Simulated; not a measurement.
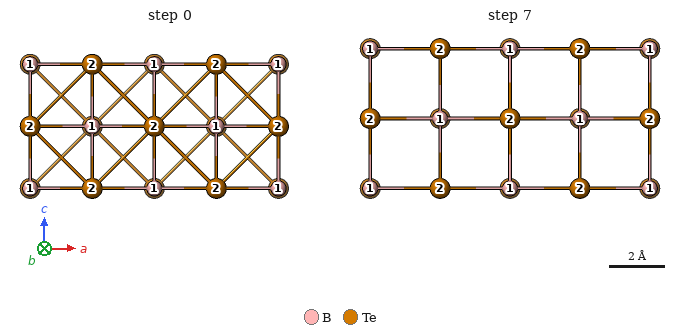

The structure of a crystal of BTe (a generated structure, set up in Fm-3m) (coarse preliminary run) before (left) and after (right) a relaxation, at one scale.

Style: ball-and-stick. Shown: the conventional cell (4 times the calculation's cell), repeated 2 × 1 × 1 with one cell outlined, along the b axis. Lengths and directions refer to the drawn axes.

Computed with DFT PBE, scalar-relativistic, plane waves, PAW. (plane-wave cutoff 420 eV; k-point mesh 8 × 8 × 8; occupations gaussian; smearing width 0.1 eV; no spin polarisation; cell and atoms relaxed; force threshold 0.05 eV/Å; at most 80 steps)

> What changed between the two?

The energy falls by 851 meV per atom in 5 accepted moves (7 points after the start). All forces vanish by symmetry, so only the cell relaxes. Pressure: 75.43 GPa at the start and 0.09 GPa at the end. At 2 points the geometry stayed and the basis and grid were re-selected for the new cell (energy shift of 10.9 meV per atom at most each time). No atom moves by more than 0.005 Å relative to the cell. The volume changes by +42.8 %, with a = b = c 4.519 → 5.089 Å (+12.6 %). Some distances before and after: Te2–Te2 3.196 → 3.599 Å, B1–Te2 2.260 → 2.545 Å. The space group stays Fm-3m (No. 225). The run took roughly 8 core-seconds on a shared host.
